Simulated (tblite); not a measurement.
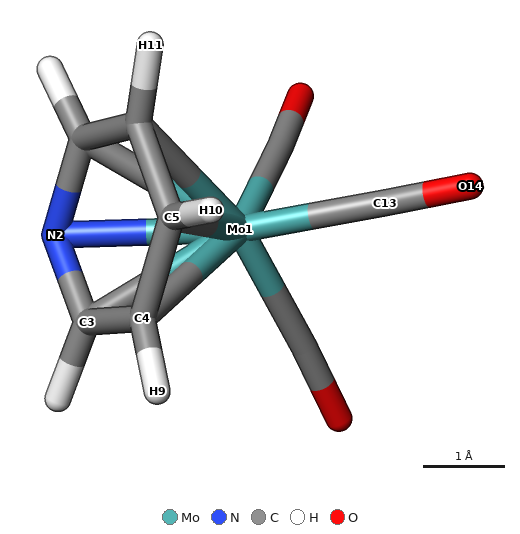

**Figure 1.** The input geometry (stick view, seen at a tilt; atoms are numbered from 1 in the order of the input). Sticks mark near contacts.

# Run report: C$_{8}$H$_{5}$MoNO$_{3}$, dissociation calculation

The run: dissociation calculation of C$_{8}$H$_{5}$MoNO$_{3}$ (Mo(eta6-pyridine)(CO)3). Method and program: IPEA1-xTB, U-SCC (tblite 0.8.0).

The geometry comes from this level: GFN2-xTB.

## Input file (xtb_job.py)
```python
# IPEA1-xTB bond snapping energies
import json
import numpy as np
from tblite.interface import Calculator
from tblite.interface import symbols_to_numbers

geometry = """
Mo    -0.067950     0.063180    -0.648940
N     -1.438550     0.688650     1.102590
C     -1.341100    -0.644730     1.095880
C     -0.121110    -1.347740     1.242740
C      1.058020    -0.596370     1.306380
C      0.976510     0.814640     1.321920
C     -0.291610     1.396850     1.181170
H     -2.289940    -1.181120     1.100970
H     -0.112570    -2.426250     1.358610
H      2.013940    -1.087130     1.471280
H      1.855480     1.422810     1.506310
H     -0.421780     2.475930     1.259730
C      1.436760    -0.385670    -1.773590
O      2.355380    -0.657430    -2.398030
C     -0.326540     1.524590    -1.889090
O     -0.497010     2.416000    -2.581770
C     -1.081410    -0.933230    -1.959860
O     -1.706520    -1.542990    -2.696290
"""
lines = [l.split() for l in geometry.strip().splitlines()]
symbols = [l[0] for l in lines]
numbers = np.array(symbols_to_numbers(symbols))
positions = np.array([l[1:4] for l in lines], float) / 0.52917721

def run(atoms, charge, uhf):
    tb = Calculator("IPEA1-xTB", numbers[atoms], positions[atoms], charge=charge, uhf=uhf)
    tb.set("verbosity", 0)
    tb.add("spin-polarization", 1.0)
    return tb.singlepoint()

sp = run(list(range(len(numbers))), 0, 0)
a, b = [0, 1, 2, 3, 4, 5, 6, 7, 8, 9, 10, 12, 13, 14, 15, 16, 17], [11]  # atoms on either side of the bond
channels = [[0, 1, 0, 1], [1, 0, -1, 0]]  # charge and unpaired electrons of a, then of b
print(f"whole molecule: E = {sp.get('energy'):.8f} Eh")
print("fragment a:", " ".join(symbols[i] for i in a), "  fragment b:", " ".join(symbols[i] for i in b))
de = []
for qa, na, qb, nb in channels:
    ea, eb = run(a, qa, na).get("energy"), run(b, qb, nb).get("energy")
    de.append(float(ea + eb - sp.get("energy")))
    print(f"a({qa:+d}, {na}) + b({qb:+d}, {nb}): E(a) = {ea:.6f}, E(b) = {eb:.6f} Eh, snapping energy {de[-1] * 627.5095:.3f} kcal/mol")
out = {k: np.asarray(sp.get(k)).tolist() for k in ("energy", "gradient", "charges", "dipole", "orbital-energies", "orbital-occupations")}
out.update(symbols=symbols, positions=(positions * 0.529177210903).tolist(), snap=de)
json.dump(out, open("results.json", "w"))
```

Machine: 1 thread of Intel Xeon @ 2.50GHz (Skylake/Cascade Lake), 189 GiB of memory available, shared host.

Run as:
```bash
python xtb_job.py
```

## Log
```
whole molecule: E = -42.16730332 Eh
fragment a: Mo N C C C C C H H H H C O C O C O   fragment b: H
a(+0, 1) + b(+0, 1): E(a) = -41.486316, E(b) = -0.422487 Eh, snapping energy 162.212 kcal/mol
a(+1, 0) + b(-1, 0): E(a) = -41.022033, E(b) = -0.620929 Eh, snapping energy 329.029 kcal/mol
```

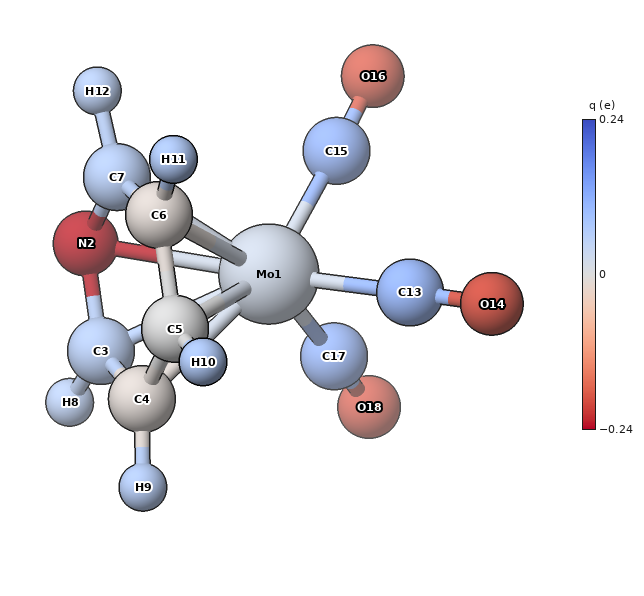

**Figure 2.** Mulliken charges, as the colour of each atom (ball-and-stick view, seen at a tilt; atoms are numbered from 1 in the order of the input). By element: Mo +0.02, N −0.23, C −0.01 to +0.12, H +0.06 to +0.07 and O −0.19 e.

## Key numbers

| quantity | value |
| --- | --- |
| outcome | converged |
| total energy | −42.167303 hartree |
| basis functions | 79 |
| largest force | 1.072 eV/Å |
| HOMO | −10.40 eV |
| LUMO | −7.66 eV |
| dipole moment | 10.04 D |
| wall time | 1.4 s |
| peak memory | 0.069 GiB |
